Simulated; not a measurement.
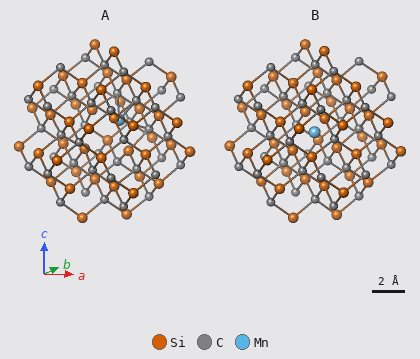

Two geometries of a defect cell of composition Si32C31Mn (cell charge +1), drawn at one scale. One is the start of a relaxation, the other its converged end. Style: ball-and-stick. Shown: the atoms within 5.8 Å of the atom that moves most (axes of the cell of the calculation (origin shifted)), slightly off an axis.

The calculation used an electronic-structure code, DFT, PBEsol, PAW, plane waves. (plane-wave cutoff 420 eV; k-point mesh 1 × 1 × 1; mesh shifted by (0.25, 0.25, 0.25); no spin polarisation; atoms relaxed in a fixed cell; force threshold 0.03 eV/Å; at most 80 steps)

Which geometry has the lower energy?

Structure A is the relaxed one. After 11 geometry steps the energy has fallen by 6.914 eV per cell of the calculation. The largest force component goes from 6.1 to 0.013 eV/Å. The Mn atom moves most: 1.26 Å along [1 1 1]. Largest moves by element: Mn 1.26 Å, Si 0.28 Å, C 0.10 Å. The cell doesn't change. Near-neighbour distances that change, for instance: Mn–Si 1.865 → 2.954 Å, C–Mn 3.114 → 2.179 Å, C–Mn 3.091 → 2.180 Å, Si–Si 3.083 → 3.540 Å. New bonds form, among them: C–Mn (3.09 → 2.18 Å), C–Mn (3.11 → 2.18 Å). Bond angles that change, for instance: C–Si–C 109.3° → 119.4°, Si–C–Si 110.5° → 101.5°, C–Si–C 110.7° → 119.4°.

Limits of the set-up: an element that often carries a moment was run without spin polarisation; the cell is charged, on a uniform background, and energies carry no finite-size correction.

Time and hardware: the PBEsol relaxation behind this (64 atoms in its input) took 66 s (wall time) on 7 threads of Arm Neoverse V2. The command was `dft run in.yaml --threads 7 --pin off --max-ram 13300MiB --runs-dir r --events-out ev --progress --plain`. The host was shared, so the time is rough. The program was a development build.
